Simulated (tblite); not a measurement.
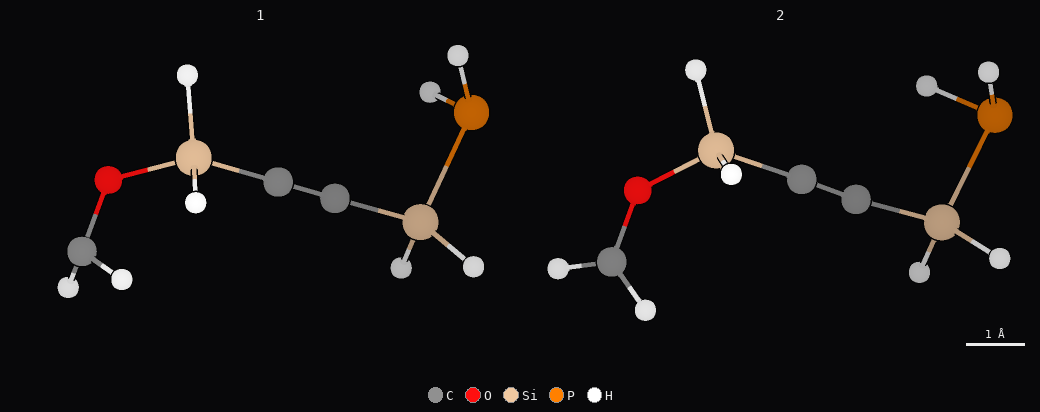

Two geometries of C$_{3}$H$_{8}$OPSi$_{2}$ (multiplicity 2), drawn at one scale. One is the start of a relaxation, the other its converged end. The picture is a ball-and-stick view, seen at a tilt.

The calculation used GFN2-xTB geometry optimisation, gas phase (tblite). 

Which one is relaxed?

Structure 2 is the relaxed one. Over 109 geometry steps the energy falls by 118.2 kJ/mol. An H atom moves most after the best rigid fit: 0.81 Å. By element the largest moves are H 0.81 Å, O 0.43 Å, C 0.33 Å, P 0.20 Å, Si 0.16 Å. Near-neighbour distances that change, for instance: O–Si 1.753 → 1.633 Å, H–P 1.459 → 1.383 Å, C–O 1.392 → 1.327 Å, C–Si 1.807 → 1.859 Å. Bond angles that change, for instance: C–O–Si 108.7° → 135.9°, H–P–H 110.3° → 92.3°, Si–P–H 107.3° → 95.3°. Among other motions, groups turn about O–Si by about 35°, P–Si by about 25°.

Run time: the GFN2-xTB geometry optimisation behind this (15 atoms in its input) needed 0.91 s on one thread of Arm Neoverse V1, with a peak memory of 0.18 GiB. The host was shared, so the time is rough.
